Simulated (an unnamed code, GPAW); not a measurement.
# A Rh chain with a Si atom on top of one atom: relaxation, then transmission at several levels, part 4 of 4

Wanted: T(E) of a Rh chain with a Si atom on top of one atom at a relaxed geometry in two programs, beside the unrelaxed structure.

GPAW 26.7.0 and the unnamed code; unnamed-code plane waves; relaxation of the junction with the lead ends held; PAW set soft_1 (the session's first sound run).

So far, transmission at the Fermi level (one spin): step 3 (plane-wave reference (PBE)) 2.23; step 5 (single-zeta polarised basis, PBE, GPAW) 2.16; step 6 (GPAW, sz: basis = "sz(dzp)", PBE, GPAW) 2.10; step 7 (LDA in the dzp basis: xc = "LDA") 2.15; step 8 (without the relaxation: geometry = "as built", PBE, GPAW) 3.62.

## 11. Broadening 1e-06, mixing 0.02, mixing history 12: eta = 1e-06, beta = 0.02 and nmaxold = 12

The broadening keeps the Green's functions finite; too large a value absorbs electrons where channels are open and leaks them where none are. Mixing changes the road to self-consistency, not its end. The mixing history changes the road to self-consistency, not its end.

This step: GPAW LCAO, PAW setups; Landauer transmission from Green's functions with principal layers (ASE), zero bias (GPAW 26.7.0).

File run.py:

```python
import json
import numpy as np
from ase import Atoms
from ase.transport.calculators import TransportCalculator
from gpaw import GPAW, FermiDirac
from gpaw.lcao.tools import get_lcao_hamiltonian
from scipy.linalg import eigh

# The junction with lead layers at both ends, along the third cell vector
device = Atoms(
    ['Rh', 'Rh', 'Rh', 'Rh', 'Rh', 'Rh', 'Rh', 'Rh', 'Rh', 'Si', 'Rh', 'Rh', 'Rh', 'Rh', 'Rh', 'Rh', 'Rh', 'Rh'],
    positions=[
        [4.50000, 4.50000, 1.15000],
        [4.50000, 4.50000, 3.45000],
        [4.50000, 4.50000, 5.75000],
        [4.50000, 4.50000, 8.05000],
        [4.50000, 4.50000, 10.35000],
        [4.50000, 4.50000, 12.65000],
        [4.62484, 4.34067, 14.97135],
        [4.35796, 4.60120, 17.36540],
        [3.00087, 4.50514, 19.53467],
        [5.19476, 4.48003, 19.55162],
        [4.33281, 4.51423, 21.72612],
        [4.66656, 4.44602, 24.12524],
        [4.50000, 4.50000, 26.45000],
        [4.50000, 4.50000, 28.75000],
        [4.50000, 4.50000, 31.05000],
        [4.50000, 4.50000, 33.35000],
        [4.50000, 4.50000, 35.65000],
        [4.50000, 4.50000, 37.95000]],
    cell=[[9.0, 0.0, 0.0], [0.0, 9.0, 0.0], [0.0, 0.0, 39.1]],
    pbc=True)

# One principal layer of the lead: the first 5 atoms of the device
lead = Atoms(
    ['Rh', 'Rh', 'Rh', 'Rh', 'Rh'],
    positions=[
        [4.50000, 4.50000, 1.15000],
        [4.50000, 4.50000, 3.45000],
        [4.50000, 4.50000, 5.75000],
        [4.50000, 4.50000, 8.05000],
        [4.50000, 4.50000, 10.35000]],
    cell=[[9.0, 0.0, 0.0], [0.0, 9.0, 0.0], [0.0, 0.0, 11.5]],
    pbc=True)

settings = dict(mode='lcao', basis='dzp', xc='PBE', h=0.2,
                occupations=FermiDirac(0.1), maxiter=250,
                mixer=dict(beta=0.02, nmaxold=12, weight=100.0),
                convergence=dict(density=0.0001))
energies = np.arange(-2, 2 + 1e-9, 0.025)
eta = 1e-06
n1, n2 = 1, 1
# k and -k transmit alike, so half of the mesh across the current serves
mesh = [(i, j) for i in range(n1) for j in range(n2) if (i, j) <= (-i % n1, -j % n2)]
weights = np.array([1 if (i, j) == (-i % n1, -j % n2) else 2 for i, j in mesh]) / (n1 * n2)

# [... helper functions left out ...]
fermi_lead = ground_state(lead, (1, 1, 10), 'lead.txt')
fermi_device = ground_state(device, (1, 1, 2), 'device.txt')
# [... loop over the mesh left out, but for ...]
        # Shift the lead onto the potential of the device's first layer
        shift = ((H[:, 0, 0] - H0[:, 0, 0]) / S0[0, 0]).real.mean()
# [...]
kT = 8.617333e-5 * 300
bias = [0.1, 0.2, 0.5, 1.0, 1.5, 2.0]
# [... integrals and printing left out ...]
```

The run is started by

```
OMP_NUM_THREADS=1 OPENBLAS_NUM_THREADS=1 python run.py
```

The log of the run:

```text
basis functions: device 472, principal layer 135
Fermi level: lead -3.7265 eV, device -3.6114 eV; lead shifted by 0.0004 eV
largest coupling past the next layer 2.07e-04 eV, largest misfit of the first layer 0.058 eV
  E-E_F (eV)   T (one spin)  [channel counts left out]
    -2.000    1.4982e+00
    -1.975    1.4798e+00
    -1.950    1.4604e+00
    -1.925    1.4402e+00
    -1.900    1.4193e+00
    -1.875    1.3978e+00
    -1.850    1.3757e+00
    -1.825    1.3532e+00
    -1.800    1.3302e+00
    -1.775    1.3068e+00
    -1.750    1.2830e+00
    -1.725    1.2589e+00
    -1.700    1.2343e+00
    -1.675    1.2093e+00
    -1.650    1.1838e+00
    -1.625    1.1579e+00
[...]
1.825    9.2041e-01
     1.850    9.1660e-01
     1.875    9.1266e-01
     1.900    9.0860e-01
     1.925    9.0443e-01
     1.950    9.0015e-01
     1.975    8.9576e-01
     2.000    8.9127e-01
conductance at 300 K: 2.2694 G0 a cell; thermopower 5.694 uV/K
current from the zero-bias T(E) at 0.1 V: 17.871 uA
current from the zero-bias T(E) at 0.2 V: 37.042 uA
current from the zero-bias T(E) at 0.5 V: 98.384 uA
current from the zero-bias T(E) at 1.0 V: 196.05 uA
current from the zero-bias T(E) at 1.5 V: 288.8 uA
current from the zero-bias T(E) at 2.0 V: 368.65 uA
```

Numbers from this step:

| Quantity | Value |
| --- | --- |
| conductance | 2.269 G₀ |
| largest misfit of the first principal layer | 0.05794 eV |
| shift that aligns the lead | 4.41e-4 eV |
| transmission at the Fermi level (one spin) | 2.189 |

One spin. Transmission, zone mean against energy, zero at the Fermi level:

```csv
energy (eV),"transmission, zone mean"
-2.0000,1.50
-1.7500,1.28
-1.5000,1.02
-1.2500,0.706
-1.0000,1.48
-0.7500,2.65
-0.5000,2.79
-0.2500,3.04
-0.1500,3.10
0.0000,2.19
0.0750,2.30
0.2500,2.21
0.5000,2.09
0.7500,2.03
1.0000,1.24
1.2500,0.993
1.5000,0.977
1.7500,0.931
2.0000,0.891
```

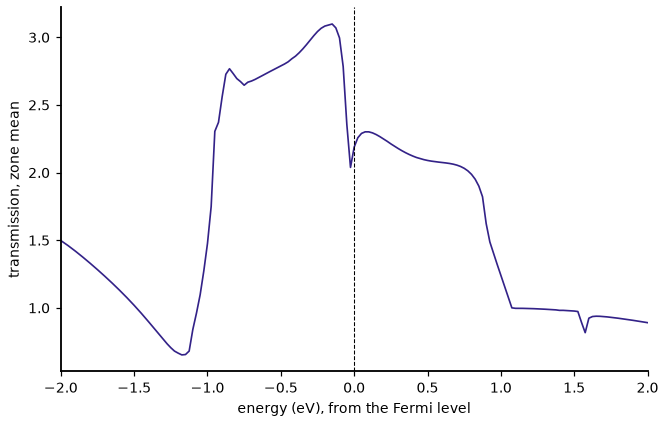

Transmission, zone mean, plotted against energy.

Not self-consistent under bias; the bias window is split evenly. The current through one cell, from the zero-bias transmission by bias:

```csv
bias (V),"current through one cell, from the zero-bias transmission (μA)"
0.100,17.9
0.200,37.0
0.500,98.4
1.000,196
1.500,289
2.000,369
```

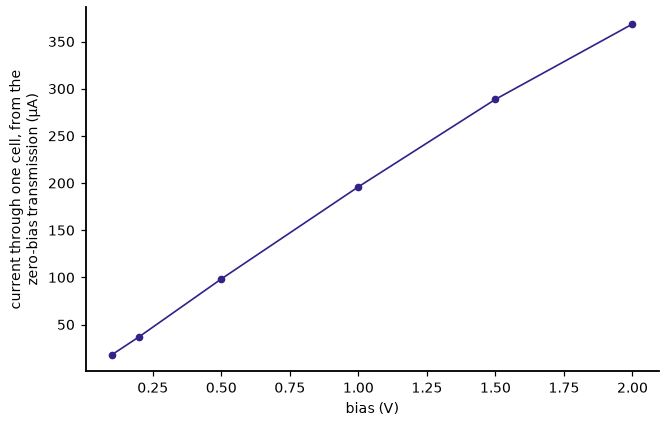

Current through one cell, from the zero-bias transmission, plotted against bias.

The transmission of the three most open eigenchannels by energy, zero at the Fermi level:

```csv
energy (eV),channel 1,channel 2,channel 3
-2.000,0.837,0.652,0.00912
-1.500,0.677,0.340,0.00271
-1.000,0.790,0.367,0.139
-0.500,0.985,0.936,0.648
0.000,0.885,0.767,0.529
0.500,0.932,0.871,0.279
1.000,0.996,0.208,0.0367
1.500,0.977,4.3e-10,0
2.000,0.891,4.4e-10,0
```

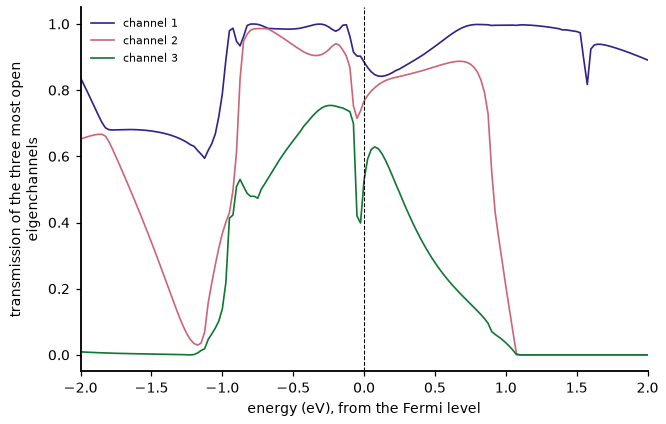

Transmission of the three most open eigenchannels, plotted against energy.

The conductance, 2.27 G₀, lies 0.3 % above that of the dzp run.

## 12. Outcome

| Quantity | Value |
| --- | --- |
| conductance | 2.26 G₀ |
| transmission at the Fermi level, mean of the spins | 2.18 |

In words: In the dzp basis the junction conducts 2.26 G₀ at 300 K, with T = 2.18 a spin at the Fermi level; the sz basis reaches that conductance within 10 %. Relaxation moved atoms by up to 1.5 Å and took the conductance from 3.65 to 2.26 G₀, as a ratio a larger change than the step from dzp to the minimal basis. Plane waves (PBE) give T = 2.23 there. At the Fermi level the three most open eigenchannels pass 0.88, 0.76 and 0.53. Measured against the first run (pw-pbe), the nearest curve is that of dzp (r.m.s. 0.24) and the farthest that of asbuilt (1.3). Wall time: 83 s (pw-pbe), on a shared host; the plane-wave run used 4 threads. The leads kept an estimated spacing and the cell its length, so the junction may be under some tension or compression. The run had no spin polarisation, so a magnetic state, which chains and small molecules with open shells often have, wasn't tested. An evenly spaced straight chain is an idealisation: free chains tend to dimerise, zigzag or, where a band edge lies near the Fermi level, turn magnetic. The currents use the zero-bias T(E) throughout, which holds only while the bias is small against the distance to the nearest feature. Within about eight thermal energies of the Fermi level ln T(E) bends sharply from one computed energy to the next, or the lead's channel count changes, so the thermal averages, above all the thermopower, rest on an interpolation that may be rough.

[Logs are printed without paths, hosts, clocks, repeated set-up lines and the standing remarks that a program may print on its own settings, such as how far it seeks lower states.]

[Hosts, paths, dates, database ids (printed as entryN), source tags and the programs' standing remarks are cut or masked in the printed files.]
